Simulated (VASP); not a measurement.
# Electron bands of InTe, by element

A single layer of InTe with a hexagonal cell, 5.6 Å from its lowest to its highest nuclei; a = 4.378 Å in the plane. A PBE calculation by VASP (a plane-wave cutoff of 300 eV and 9 × 9 × 1 k-points). The size of the dots shows how much of each state lies on each element, as shares of the weight projected on atoms.

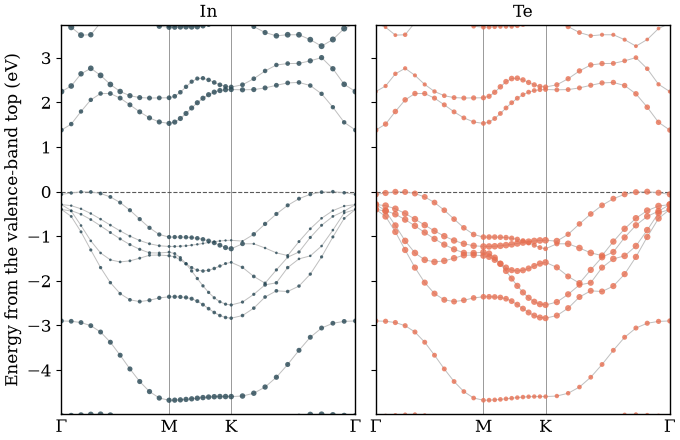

At the valence-band top, between Γ and K (about 18 % of the way from Γ), 74 % of the weight lies on Te and 26 % on In. At the conduction-band bottom, at Γ, 57 % of the weight lies on Te and 43 % on In. On the lines shown, the highest filled state is between Γ and K (about 18 % of the way from Γ), the lowest empty one at Γ. The gap between them is 1.38 eV and indirect; the smallest vertical gap is 1.44 eV, at Γ. Another maximum, between Γ and M (about 18 % of the way from Γ), lies only 4 meV lower. Gaps from PBE tend to fall short of measured ones, often by a third or more. Spin–orbit coupling is left out.

The run (VASP, SCF and bands, PBE, InTe, 4 atoms, k-mesh 9×9×1, cutoff 300 eV) took 2.9 min on 8 MPI ranks of AMD EPYC 7R13 (Zen 3), shared host.
